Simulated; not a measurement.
# Si2Ni: a trial structure relaxed, part 2 of 3

Where does Si2Ni go from the start given, Cu2Sb type (P4/nmm, No. 129)?

DFT PBE, scalar-relativistic, plane waves, PAW. The steps go on from the part before.

## (3) Coarse relaxation

input.yaml reads:

```yaml
crystal:
  lattice:
    - [3.666835573, 0.0, 0.0]
    - [0.0, 3.666835573, 0.0]
    - [0.0, 0.0, 5.594863596]
  atoms:
    - { symbol: Si, position: [0.0, 0.0, 0.0] }
    - { symbol: Si, position: [0.5, 0.5, 0.0] }
    - { symbol: Si, position: [0.0, 0.5, 0.27] }
    - { symbol: Si, position: [0.5, 0.0, 0.73] }
    - { symbol: Ni, position: [0.0, 0.5, 0.7] }
    - { symbol: Ni, position: [0.5, 0.0, 0.3] }
basis:
  ecutwfc: 420
kpoints:
  mp_grid: { grid: [6, 6, 4] }
hamiltonian:
  xc: pbe
scf:
  occupations: { method: gaussian, width: 0.1 }
  lower_state_search: "off"
output:
  forces: true
  stress: true
  eigenvalues: true
relax:
  adjacent_minimum: "off"
  f_tol: 0.04
  max_steps: 70
  cell: { stress_tol: 0.4 }
```

On the command line:

```console
$ dft run input.yaml --threads 1 --pin off --max-ram 2560MiB --backend cpu --events-out ev --progress --plain --runs-dir out
```

The log of the run:

```text
Warning: RAYON_NUM_THREADS=1 ignored (pool sized by the plan → 1); use --threads N
Engine: dft, aarch64-unknown-linux-gnu
Pseudopotentials: kind: paw
Pseudopotential: Si, paw, valence charge 4, recommended cutoff 420 eV (normal), Si.paw
Pseudopotential: Ni, paw, valence charge 18, recommended cutoff 420 eV (normal), Ni.paw
Functional definition: PBE
  parameter kappa = 0.804
  parameter beta = 0.06672455060314922
  exchange = pbe_x(kappa = kappa, mu = beta*pi^2/3)
  correlation = pbe_c(beta = beta)
Crystal: 6 atoms, lattice volume = 75.227 Å³
Basis set: ecut = 420 eV, 1483 PW (Γ), exchange–correlation on 50×50×80 points (8 copies of the dense FFT grid, shifted against one another)
Bands: 32, of which v1, the nominal top of the filled ones, is band 26 counted from 1 (25 counted from 0)
Symmetry: 16 space group operations
Space group: P4/nmm (ITA 129), of the structure as read, at distance tolerance 4.2e-5 Å
k-points: 30 of 144
Non-local potential: Si, projectors of the file, l = 0: 2, l = 1: 2, l = 2: 2
Non-local potential: Ni, projectors of the file, l = 0: 3, l = 1: 2, l = 2: 3, l = 3: 1
PAW form: soft (Blöchl's): semilocal exchange-correlation on the pseudo side does not see the compensation charge
PAW one-centre angular grid: Si, 110 points (default); XC on 64 Gauss nodes
PAW one-centre angular grid: Ni, 590 points (default); XC on 64 Gauss nodes
Initial density: superposition of atomic densities (neutral atoms: chi_scale 0, normalization atom), corrected by the library's trained network
Initial wavefunctions: pseudopotential atomic-orbital guess
Functional: x = pbe(κ = 0.804, μ = 0.2195149727645171), c = pbe(β = 0.06672455060314922)
SCF iter   1: F=—  HF=-14221.010417 eV  |F-HF|=—  |Δ(HF+E_count)|=         —  Δρ=5.72e-3  dr2=4.81e-2  ethr=1.77e-3  ⟨swp⟩=6.3  Hψ=4221  notcnv=0
preconditioner: auto → Kerker (q_TF=auto, 2.565 Å⁻¹)  [metal: Δε(μ)=0.023 eV  Ē_g=6.797 eV  σ=0.100 eV  W_gap=0.13  n_scr=20 (ndim 8)  ℏωp=25.7 eV  f_vac=0.000  D(μ)=2.27/eV (n_scr^D=16)]
SCF iter   2: F=—  HF=-14221.005653 eV  |F-HF|=—  |Δ(HF+E_count)|=   4.76e-3  Δρ=3.47e-3  dr2=1.49e-2  ethr=9.25e-5  ⟨swp⟩=1.0  Hψ=1204  notcnv=0
SCF iter   3: F=—  HF=-14221.002958 eV  |F-HF|=—  |Δ(HF+E_count)|=   2.70e-3  Δρ=2.29e-3  dr2=3.74e-3  ethr=2.86e-5  ⟨swp⟩=2.1  Hψ=1367  notcnv=0  defer=1
SCF iter   4: F=—  HF=-14221.002487 eV  |F-HF|=—  |Δ(HF+E_count)|=   4.71e-4  Δρ=6.23e-4  dr2=4.07e-4  ethr=7.19e-6  ⟨swp⟩=2.0  Hψ=1283  notcnv=0
SCF iter   5: F=—  HF=-14221.002438 eV  |F-HF|=—  |Δ(HF+E_count)|=   4.94e-5  Δρ=2.37e-4  dr2=5.53e-5  ethr=7.82e-7  ⟨swp⟩=1.7  Hψ=1225  notcnv=0
SCF iter   6: F=—  HF=-14221.002426 eV  |F-HF|=—  |Δ(HF+E_count)|=   1.10e-5  Δρ=3.74e-5  dr2=2.07e-6  ethr=1.06e-7  ⟨swp⟩=2.0  Hψ=1235  notcnv=0
SCF iter   7: F=—  HF=-14221.002426 eV  |F-HF|=—  |Δ(HF+E_count)|=   1.09e-7  Δρ=3.41e-5  dr2=8.74e-7  ethr=3.99e-9  ⟨swp⟩=2.0  Hψ=1491  notcnv=0
SCF iter   8: F=—  HF=-14221.002426 eV  |F-HF|=—  |Δ(HF+E_count)|=   6.37e-8  Δρ=1.32e-5  dr2=1.26e-7  ethr=1.68e-9  ⟨swp⟩=1.0  Hψ=924  notcnv=0
SCF iter   9: F=-14221.002426 eV  HF=-14221.002426 eV  |F-HF|=4.91e-9  |Δ(HF+E_count)|=   1.28e-8  Δρ=2.77e-6  dr2=5.86e-9  ethr=1.92e-10  ⟨swp⟩=8.1  Hψ=3745  notcnv=0
SCF 1 converged in 9 iterations: F = -14221.002426 eV  dr2 = 5.86e-9
relax step   1: F+E_penalty+E_count = -14221.00242631 eV  Δ(F+E_penalty+E_count) = +0.000e0 eV  max|allowed force component| = 3.345e0 eV/Å  Δτ_max = 0.0000 Å  P = +11.220 GPa  Ω = 75.227 Å³  (9 SCF iters, dr2 threshold 1.00e-7 eV, accepted)
Crystal: 6 atoms, lattice volume = 77.006 Å³
Basis set: ecut = 420 eV, 1507 PW (Γ), exchange–correlation on 50×50×80 points (8 copies of the dense FFT grid, shifted against one another)
Initial density: handed on by an earlier stage of this run
Initial wavefunctions: those handed on with the density
iter 1 solved again at ethr=1.90e-4 eV; its pass at ethr=3.10e-3 eV (dr2=9.88e-2 eV) is discarded
SCF iter   1: F=—  HF=-14221.694948 eV  |F-HF|=—  |Δ(HF+E_count)|=         —  Δρ=9.04e-3  dr2=9.85e-2  ethr=1.90e-4  ⟨swp⟩=1.0  Hψ=5292  notcnv=0
preconditioner: auto → Kerker (q_TF=auto, 2.555 Å⁻¹)  [metal: Δε(μ)=0.067 eV  Ē_g=6.728 eV  σ=0.100 eV  W_gap=0.33  n_scr=20 (ndim 8)  ℏωp=25.4 eV  f_vac=0.000  D(μ)=1.94/eV (n_scr^D=14)]
SCF iter   2: F=—  HF=-14221.682261 eV  |F-HF|=—  |Δ(HF+E_count)|=   1.27e-2  Δρ=5.13e-3  dr2=3.82e-2  ethr=1.89e-4  ⟨swp⟩=1.0  Hψ=960  notcnv=0
SCF iter   3: F=—  HF=-14221.674811 eV  |F-HF|=—  |Δ(HF+E_count)|=   7.45e-3  Δρ=7.13e-4  dr2=6.30e-4  ethr=7.34e-5  ⟨swp⟩=2.2  Hψ=1372  notcnv=0
SCF iter   4: F=—  HF=-14221.674729 eV  |F-HF|=—  |Δ(HF+E_count)|=   8.24e-5  Δρ=5.19e-4  dr2=1.70e-4  ethr=1.21e-6  ⟨swp⟩=2.1  Hψ=1506  notcnv=0
SCF iter   5: F=—  HF=-14221.674722 eV  |F-HF|=—  |Δ(HF+E_count)|=   6.50e-6  Δρ=1.12e-4  dr2=1.42e-5  ethr=3.27e-7  ⟨swp⟩=2.5  Hψ=1521  notcnv=0
SCF iter   6: F=—  HF=-14221.674721 eV  |F-HF|=—  |Δ(HF+E_count)|=   9.80e-7  Δρ=3.60e-5  dr2=1.65e-6  ethr=2.72e-8  ⟨swp⟩=2.2  Hψ=1497  notcnv=0
SCF iter   7: F=-14221.674721 eV  HF=-14221.674721 eV  |F-HF|=2.39e-9  |Δ(HF+E_count)|=   4.32e-9  Δρ=9.03e-6  dr2=6.02e-8  ethr=1.15e-9  ⟨swp⟩=6.3  Hψ=4216  notcnv=0
SCF 2 converged in 7 iterations: F = -14221.674721 eV  dr2 = 6.02e-8
relax step   2: F+E_penalty+E_count = -14221.67472106 eV  Δ(F+E_penalty+E_count) = -6.723e-1 eV  max|allowed force component| = 1.899e0 eV/Å  Δτ_max = 0.1122 Å  P = +4.987 GPa  Ω = 77.006 Å³  energy of the carried Pulay correction = -4.598e-4 eV  (7 SCF iters, dr2 threshold 6.00e-7 eV, accepted)
Crystal: 6 atoms, lattice volume = 77.723 Å³
Basis set: ecut = 420 eV, 1523 PW (Γ), exchange–correlation on 50×50×80 points (8 copies of the dense FFT grid, shifted against one another)
iter 1 solved again at ethr=1.96e-4 eV; its pass at ethr=3.10e-3 eV (dr2=1.02e-1 eV) is discarded
SCF iter   1: F=—  HF=-14222.173097 eV  |F-HF|=—  |Δ(HF+E_count)|=         —  Δρ=1.46e-2  dr2=1.03e-1  ethr=1.96e-4  ⟨swp⟩=1.1  Hψ=5185  notcnv=0
preconditioner: auto → Kerker (q_TF=auto, 2.552 Å⁻¹)  [metal: Δε(μ)=0.010 eV  Ē_g=6.755 eV  σ=0.100 eV  W_gap=0.06  n_scr=20 (ndim 8)  ℏωp=25.3 eV  f_vac=0.000  D(μ)=3.85/eV (n_scr^D=36)]
SCF iter   2: F=—  HF=-14222.155919 eV  |F-HF|=—  |Δ(HF+E_count)|=   1.72e-2  Δρ=7.80e-3  dr2=4.20e-2  ethr=1.96e-4  ⟨swp⟩=1.1  Hψ=966  notcnv=0
SCF iter   3: F=—  HF=-14222.148328 eV  |F-HF|=—  |Δ(HF+E_count)|=   7.59e-3  Δρ=2.28e-3  dr2=2.74e-3  ethr=8.07e-5  ⟨swp⟩=2.2  Hψ=1412  notcnv=0
SCF iter   4: F=—  HF=-14222.147674 eV  |F-HF|=—  |Δ(HF+E_count)|=   6.54e-4  Δρ=6.18e-4  dr2=3.02e-4  ethr=5.27e-6  ⟨swp⟩=2.5  Hψ=1688  notcnv=0
SCF iter   5: F=—  HF=-14222.147650 eV  |F-HF|=—  |Δ(HF+E_count)|=   2.41e-5  Δρ=1.46e-4  dr2=1.73e-5  ethr=5.80e-7  ⟨swp⟩=1.3  Hψ=1147  notcnv=0
SCF iter   6: F=—  HF=-14222.147648 eV  |F-HF|=—  |Δ(HF+E_count)|=   1.83e-6  Δρ=3.78e-5  dr2=1.49e-6  ethr=3.33e-8  ⟨swp⟩=2.4  Hψ=1722  notcnv=0
SCF iter   7: F=-14222.147647 eV  HF=-14222.147648 eV  |F-HF|=3.42e-7  |Δ(HF+E_count)|=   1.07e-7  Δρ=2.02e-5  dr2=3.51e-7  ethr=1.15e-9  ⟨swp⟩=6.0  Hψ=4271  notcnv=0
SCF 3 converged in 7 iterations: F = -14222.147647 eV  dr2 = 3.51e-7
relax step   3: F+E_penalty+E_count = -14222.14764749 eV  Δ(F+E_penalty+E_count) = -4.729e-1 eV  max|allowed force component| = 6.765e-1 eV/Å  Δτ_max = 0.1778 Å  P = +2.120 GPa  Ω = 77.723 Å³  energy of the carried Pulay correction = -6.424e-4 eV  (7 SCF iters, dr2 threshold 6.00e-7 eV, accepted)
[... from here on, the SCF cycles and remarks between the steps are left out ...]
relax step   4: F+E_penalty+E_count = -14222.80408504 eV  Δ(F+E_penalty+E_count) = -6.564e-1 eV  max|allowed force component| = 7.056e-1 eV/Å  Δτ_max = 0.1919 Å  P = +0.005 GPa  Ω = 78.068 Å³  energy of the carried Pulay correction = -7.295e-4 eV  (7 SCF iters, dr2 threshold 6.00e-7 eV, accepted)
relax step   5: F+E_penalty+E_count = -14223.18083704 eV  Δ(F+E_penalty+E_count) = -3.768e-1 eV  max|allowed force component| = 5.852e-1 eV/Å  Δτ_max = 0.1746 Å  P = +2.532 GPa  Ω = 77.516 Å³  energy of the carried Pulay correction = -5.897e-4 eV  (7 SCF iters, dr2 threshold 6.00e-7 eV, accepted)
relax step   6: F+E_penalty+E_count = -14223.17732095 eV  Δ(F+E_penalty+E_count) = +3.516e-3 eV  max|allowed force component| = 6.575e-1 eV/Å  Δτ_max = 0.0770 Å  P = +1.606 GPa  Ω = 76.890 Å³  energy of the carried Pulay correction = -4.303e-4 eV  (7 SCF iters, dr2 threshold 6.00e-7 eV, rejected (line search))
relax step   7: F+E_penalty+E_count = -14223.27139056 eV  Δ(F+E_penalty+E_count) = -9.055e-2 eV  max|allowed force component| = 1.294e-1 eV/Å  Δτ_max = 0.0424 Å  P = +1.076 GPa  Ω = 77.399 Å³  energy of the carried Pulay correction = -5.600e-4 eV  (8 SCF iters, accepted)
relax step   8: F+E_penalty+E_count = -14223.27589681 eV  Δ(F+E_penalty+E_count) = -4.506e-3 eV  max|allowed force component| = 1.883e-2 eV/Å  Δτ_max = 0.0095 Å  P = -0.165 GPa  Ω = 77.880 Å³  energy of the carried Pulay correction = -6.821e-4 eV  (6 SCF iters, dr2 threshold 6.00e-7 eV, accepted)
relax step   9: F+E_penalty+E_count = -14223.28693059 eV  Δ(F+E_penalty+E_count) = -1.103e-2 eV  max|allowed force component| = 1.508e-2 eV/Å  Δτ_max = 0.0000 Å  P = +0.081 GPa  Ω = 77.880 Å³  stress off target by 5.47e-1 GPa  SCF on the basis re-selected at this cell (its energy is not comparable with the rows above)  (6 SCF iters)
relax step  10: F+E_penalty+E_count = -14223.28730347 eV  Δ(F+E_penalty+E_count) = -3.729e-4 eV  max|allowed force component| = 4.287e-3 eV/Å  Δτ_max = 0.0011 Å  P = -0.020 GPa  Ω = 77.914 Å³  energy of the carried Pulay correction = -1.370e-5 eV  (6 SCF iters, dr2 threshold 6.00e-7 eV, accepted)
iter 1 solved again at ethr=1.18e-6 eV; its pass at ethr=3.10e-3 eV (dr2=6.12e-4 eV) is discarded
SCF iter   1: F=—  HF=-14223.287299 eV  |F-HF|=—  |Δ(HF+E_count)|=         —  Δρ=3.67e-6  dr2=7.83e-9  ethr=1.18e-6  ⟨swp⟩=2.8  Hψ=6120  notcnv=0
eigensolver tolerance schedule: the retry pair's looser diagonalisation over-reported the residual by 78165.90 of it (diagonalisation noise at an unbounded share of the residual, at the tolerance the schedule requests for it); recorded, not acted on — ethr = c·dr2/N_el stays at c = 1.0e-1
SCF iter   2: F=—  HF=-14223.287325 eV  |F-HF|=—  |Δ(HF+E_count)|=   2.58e-5  Δρ=2.60e-6  dr2=2.78e-9  ethr=1.51e-11  ⟨swp⟩=3.2  Hψ=2533  notcnv=0
iter 3 did not close the SCF: its close was put off for the readings that it lacked (scf_convergence_deferred on its scf_iter line)
SCF iter   3: F=-14223.287325 eV  HF=-14223.287325 eV  |F-HF|=1.31e-10  |Δ(HF+E_count)|=   1.08e-9  Δρ=1.18e-6  dr2=5.94e-10  ethr=5.34e-12  ⟨swp⟩=1.0  Hψ=960  notcnv=0
iter 4 did not close the SCF: its close was put off for the readings that it lacked (scf_convergence_deferred on its scf_iter line)
SCF iter   4: F=-14223.287325 eV  HF=-14223.287325 eV  |F-HF|=1.82e-11  |Δ(HF+E_count)|=  3.98e-10  Δρ=2.53e-7  dr2=3.36e-11  ethr=1.14e-12  ⟨swp⟩=2.3  Hψ=1367  notcnv=0
iter 5 did not close the SCF: its close was put off for the readings that it lacked (scf_convergence_deferred on its scf_iter line)
SCF iter   5: F=-14223.287325 eV  HF=-14223.287325 eV  |F-HF|=1.82e-12  |Δ(HF+E_count)|=  1.82e-12  Δρ=1.17e-7  dr2=8.95e-12  ethr=1.00e-12  ⟨swp⟩=1.0  Hψ=960  notcnv=0
iter 6 did not close the SCF: its close was put off for the readings that it lacked (scf_convergence_deferred on its scf_iter line)
SCF iter   6: F=-14223.287325 eV  HF=-14223.287325 eV  |F-HF|=7.28e-12  |Δ(HF+E_count)|=  7.28e-12  Δρ=3.92e-8  dr2=1.08e-12  ethr=1.00e-12  ⟨swp⟩=1.0  Hψ=960  notcnv=0
SCF iter   7: F=-14223.287325 eV  HF=-14223.287325 eV  |F-HF|=1.27e-11  |Δ(HF+E_count)|=  1.82e-12  Δρ=7.87e-9  dr2=3.74e-14  ethr=1.00e-12  ⟨swp⟩=1.4  Hψ=2059  notcnv=0
SCF 11 converged in 7 iterations: F = -14223.287325 eV  dr2 = 3.74e-14
relax step  11: F+E_penalty+E_count = -14223.28732525 eV  Δ(F+E_penalty+E_count) = -2.179e-5 eV  max|allowed force component| = 4.291e-3 eV/Å  Δτ_max = 0.0000 Å  P = -0.020 GPa  Ω = 77.914 Å³  stress off target by 3.85e-2 GPa  SCF on the basis re-selected at this cell (its energy is not comparable with the rows above)  (7 SCF iters)
basis re-selected at this cell: Δ(F+E_penalty+E_count) = -2.179e-5 eV, ΔP = -0.001 GPa vs the last step (what re-selecting the basis moved, of the pressure what is left beyond the Pulay correction that the steps carried, after the strain that the cell walked since its last selection, with what the two solves' SCF thresholds leave and, on support functions, any second-order correction that the steps lacked; it is no measure of the basis error at this ecutwfc). This SCF's stress stands 3.85e-2 GPa from its target on what of the cell is left free (relax.cell.stress_tol is 4.00e-1 GPa) and its largest allowed force component is 4.29e-3 eV/Å (relax.f_tol is 4.00e-2 eV/Å): within both
SCF converged after 7 iterations
Free energy (F): -14223.287325 eV
Harris-Foulkes:  -14223.287325 eV  (|F-HF|=1.27e-11)
Internal energy: -14223.283810 eV  (E = F + TS)
E sigma→0 (E₀):  -14223.285568 eV
Entropy (-TS):   -0.003515 eV (-0.586 meV/atom)
Fermi energy:    13.413185 eV
--- Per-component energies (eV) ---
  E_band       = -661.057588
  E_kinetic    = 737.440928
  E_local      = -9658.658195  (includes V_loc(G=0)·N_el)
  E_nonlocal   = 1368.419389
  E_hartree    = 4182.389530
  E_xc         = -396.269505
  E_vxc        = -413.828769  (∫ρ·V_xc dr)
  E_paw        = -5308.982729  (= ΣΔE_a)
  E_vpaw       = -1059.211032  (= ΣTr[D̂ρ^β])
  E_aug_tail   = 0.001036  (compensation charges beyond the density's cutoff)
  E_ewald      = -5147.624264
  E_smearing   = -0.003515  (= −TS)
  E_closure    = -0.000000  (closes the sum)
  Σ components = -14223.287325   (vs F -14223.287325, Δ=0.00e0)
--- Forces (eV/Å), atoms counted from 1 ---
  atom   1  Si     0.00000000     0.00000000     0.00000000
  atom   2  Si     0.00000000     0.00000000     0.00000000
  atom   3  Si     0.00000000     0.00000000    -0.00429141
  atom   4  Si     0.00000000     0.00000000     0.00429141
  atom   5  Ni     0.00000000     0.00000000    -0.00382498
  atom   6  Ni     0.00000000     0.00000000     0.00382498
  max |Σ_I F_I| component: 0.00e0 eV/Å
--- Stress (GPa, compression-positive) ---
       -0.038503       0.000000       0.000000
        0.000000      -0.038503       0.000000
        0.000000       0.000000       0.015982
  P = ⅓ Tr σ = -0.0203 GPa (-0.203 kbar)
--- Band table (eV; the first three rows and the last of 30) ---
  k-point 0: bands = ["-90.7263", "-90.7263", "-51.2695", "-51.2688", "-51.0628", "-51.0628", "-51.0627", "-51.0627", "-0.7853", "2.8626", "4.0452", "8.5188", "8.5188", "8.5861", "9.3234", "9.5773", "9.5904", "10.3743", "10.3743", "10.6330", "10.7061", "10.7061", "10.8108", "13.1521", "14.1947", "14.3125", "15.0266", "15.1037", "15.1037", "15.1711", "15.1711", "15.4584"]
  k-point 1: bands = ["-90.7263", "-90.7263", "-51.2694", "-51.2689", "-51.0628", "-51.0628", "-51.0627", "-51.0627", "-0.6487", "1.9489", "5.3617", "8.5213", "8.5213", "8.6464", "8.7356", "9.5048", "9.8631", "10.0595", "10.0595", "10.6541", "10.7888", "11.3012", "11.3012", "12.1923", "13.6254", "13.6254", "14.0819", "14.1992", "14.3369", "16.8295", "16.8295", "17.1431"]
  k-point 2: bands = ["-90.7263", "-90.7263", "-51.2692", "-51.2691", "-51.0627", "-51.0627", "-51.0627", "-51.0627", "-0.4691", "1.3722", "7.2030", "7.2628", "8.5239", "8.5239", "8.7206", "9.4056", "9.9112", "9.9112", "10.4521", "10.6870", "10.7550", "11.0113", "12.1286", "12.1286", "12.5292", "12.5292", "13.9573", "14.2036", "14.2632", "16.9524", "18.0854", "18.0854"]
  k-point 29: bands = ["-90.7262", "-90.7262", "-51.2689", "-51.2689", "-51.0643", "-51.0643", "-51.0642", "-51.0642", "4.6274", "4.6274", "5.0148", "5.0148", "6.3822", "6.3822", "7.5541", "7.5541", "9.5372", "9.5372", "10.6322", "10.6322", "10.6809", "10.6809", "10.9738", "10.9738", "11.2755", "11.2755", "13.8715", "13.8715", "15.3182", "15.3182", "15.3266", "15.3266"]
--- Relaxed structure (9 steps of the walk, 8 accepted, 2 SCFs on fresh bases) ---
  F+E_penalty+E_count = -14223.28732525 eV   max|allowed force component| = 4.291e-3 eV/Å   (the final SCF, on the basis selected at the relaxed cell)
  cell:  # Å, volume = 77.9137 Å³
    - [3.5243116508233827, 2.9276052144636513e-34, 0.0]
    - [-3.7640638471675517e-34, 3.5243116508233827, 0.0]
    - [0.0, 0.0, 6.272850574185585]
  atoms:
    - { symbol: Si, position: [1.958668068955179e-34, -7.659595800383382e-36, -3.44231796064548e-35] }
    - { symbol: Si, position: [0.5, 0.5, -1.72115898032274e-35] }
    - { symbol: Si, position: [-2.0297928871015964e-34, 0.5, 0.3832532908176133] }
    - { symbol: Si, position: [0.5, 4.8146030745266983e-35, 0.6167467091823866] }
    - { symbol: Ni, position: [3.009126921579186e-35, 0.5, 0.7536759385151465] }
    - { symbol: Ni, position: [0.5, -4.3769118859333596e-36, 0.2463240614848531] }
```

Wall time 56 s (1 thread of Arm Neoverse V1, shared host); peak memory 0.37 GiB.

Relaxation path:

```
step  E - E(step 1) (eV/cell)  largest force component (eV/Å)  pressure (GPa)  volume (Å³)
   1                   0.0000                          3.3445           11.22        75.23
   2                  -0.6723                          1.8994            4.99        77.01
   3                  -1.1452                          0.6765            2.12        77.72
   4                  -1.8017                          0.7056            0.00        78.07
   5                  -2.1784                          0.5852            2.53        77.52
   6                  -2.1749                          0.6575            1.61        76.89
   7                  -2.2690                          0.1294            1.08        77.40
   8                  -2.2735                          0.0188           -0.16        77.88
   9                  -2.2845                          0.0151            0.08        77.88
  10                  -2.2849                          0.0043           -0.02        77.91
  11                  -2.2849                          0.0043           -0.02        77.91
```

Step 1 is the start. Steps 9, 11 each repeat the geometry before them on a plane-wave basis chosen anew, so the energy can jump there without any move. Step 6 was tried and not accepted.

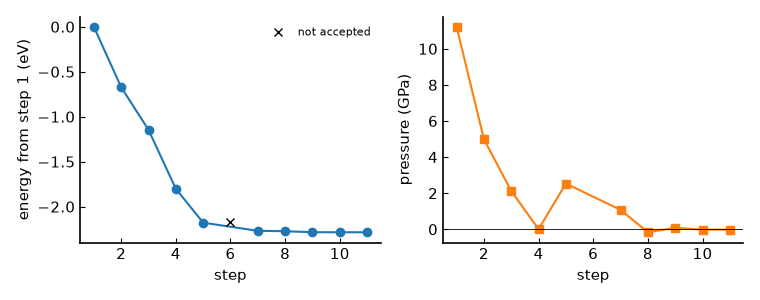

Energy and pressure along the relaxation.

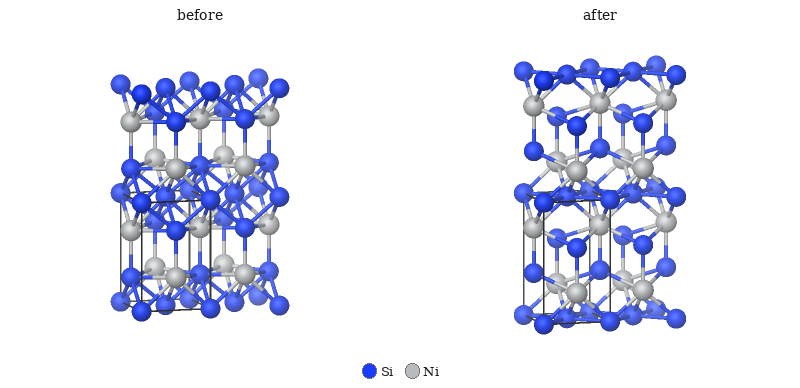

Before and after, at one scale.

|  | before | after | change |
| --- | --- | --- | --- |
| a (Å) | 3.667 | 3.524 | -3.9 % |
| b (Å) | 3.667 | 3.524 | -3.9 % |
| c (Å) | 5.595 | 6.273 | +12.1 % |
| volume (Å³/atom) | 12.54 | 12.99 | +3.6 % |
| shortest distance (Å) | 2.376 | 2.324 | -2.2 % |
| space group (0.01 Å) | P4/nmm | P4/nmm | same |

Forces and stress were held to the start's 16 operations: a distortion of lower symmetry was not tested.

[end of part 2 of 3]
